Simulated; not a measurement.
# F2H2Si2 (SMILES F[SiH](F)[SiH]): what the fields show

Input file:

```
basis:
  gaussian:
    orbitals: def2-TZVPD
crystal:
  periodic: [false, false, false]
  atoms:
    - {symbol: F, position_ang: [-1.830810, -1.322147, 2.269874]}
    - {symbol: F, position_ang: [-0.059839, -0.057553, 3.659484]}
    - {symbol: Si, position_ang: [-0.363017, -0.647517, 2.187097]}
    - {symbol: Si, position_ang: [1.208904, -2.347203, 1.541721]}
    - {symbol: H, position_ang: [-0.442639, 0.532597, 1.277066]}
    - {symbol: H, position_ang: [0.512225, -2.388760, 0.178652]}
output:
  forces: true
  orbitals: {seedname: orbitals}
hamiltonian:
  xc: pbe0
```

Command:

```sh
dft run input.yaml --threads 1 --pin off --max-ram 2610MiB --events-out events.jsonl --progress --plain --runs-dir runs
```

Geometry: B3LYP/6-31G*.

These are results of isolated molecule in a Gaussian basis; Kohn-Sham density functional theory, functional PBE0, not measurements.

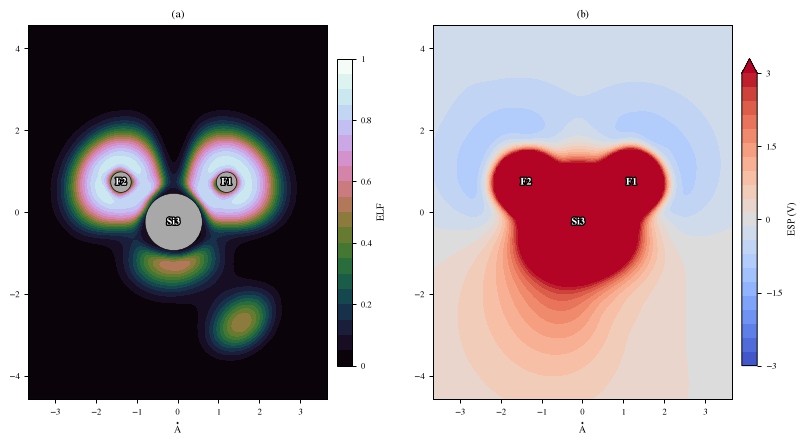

Figure 1. (a) ELF; (b) molecular electrostatic potential on the plane of atoms F1, Si3 and F2. Grey discs cover the atomic cores in the ELF map.

Q: What do the fields say about this system?

A:
- Atoms in the plane: F and Si.
- Si–F (1.61 Å): the ELF peaks at about 0.85 in the valence shell of F, 0.6 Å from its nucleus, and is about 0.50 at the midpoint.
- The ELF also peaks beside F1 and F2, away from the bonds: lone-pair regions.
- In this plane, outside the dense part of the molecule, the potential is most negative (−0.9 V) near F2.

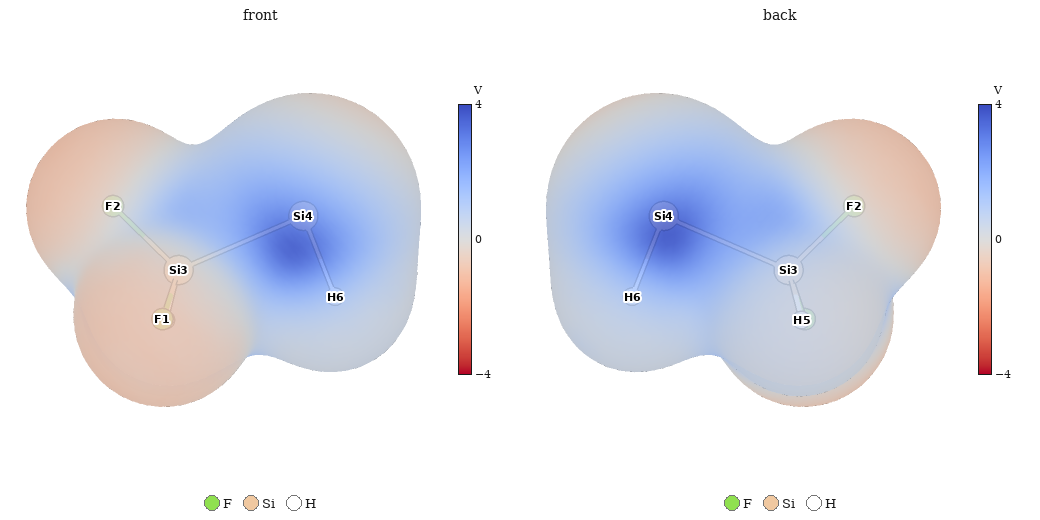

Figure 2. The molecular electrostatic potential painted on the density surface at 0.002 e/bohr³, seen from the front and from behind; the colour scale runs from red (negative) to blue (positive).

Q: Which sites attract a positive test charge, and which a negative one?

A: A positive charge is drawn to the negative regions and a negative charge to the positive ones. The most negative region (about −0.9 V, or −21 kcal/mol for a unit charge) lies over F2, the most positive (about +3.4 V, or +78 kcal/mol for a unit charge) over Si4.

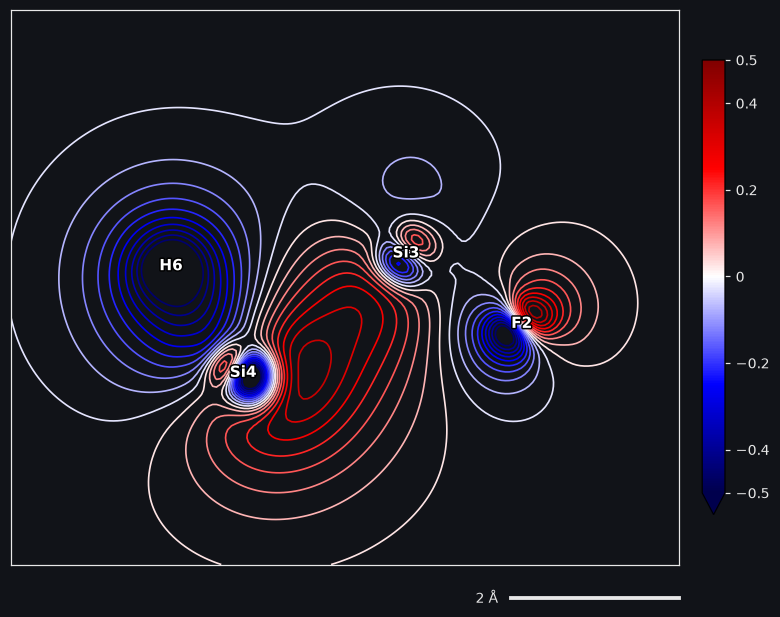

Figure 3. The HOMO−1 on the plane of atoms Si3, Si4 and H6 (values in Å⁻³ᐟ²; the overall sign is arbitrary).

Q: Describe this orbital and give its energy.

A: Its weight (Hirshfeld) is mainly on Si4 (about 50 %), H6 (about 25 %) and Si3 (about 15 %). Its energy is −8.87 eV.

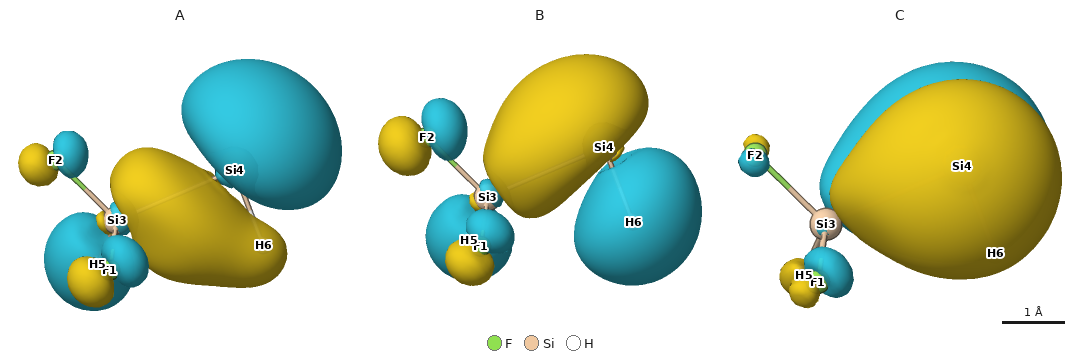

Figure 4. Three frontier orbitals at ±0.08 Å⁻³ᐟ² (yellow and cyan are the two phases), in no order.

Q: Which picture is the HOMO−1, the HOMO and the LUMO?

A: B is the HOMO−1 (−8.87 eV). By Hirshfeld shares it lies mainly on Si4 (about 50 %), H6 (about 25 %) and Si3 (about 15 %). A is the HOMO (−7.09 eV). It lies mainly on Si4 (about 65 %) and Si3 (about 20 %). C is the LUMO (−3.89 eV). By Hirshfeld shares it lies mainly on Si4 (about 80 %) and Si3 (about 15 %).

Q: What is the HOMO–LUMO gap?

A: 3.20 eV between the orbital energies.

Cost: the run behind this (6 atoms in its input) needed 8.7 s of wall time on one thread of AMD EPYC 7R43 (Zen 3). The host was shared, so the time is rough. The program was a development build.
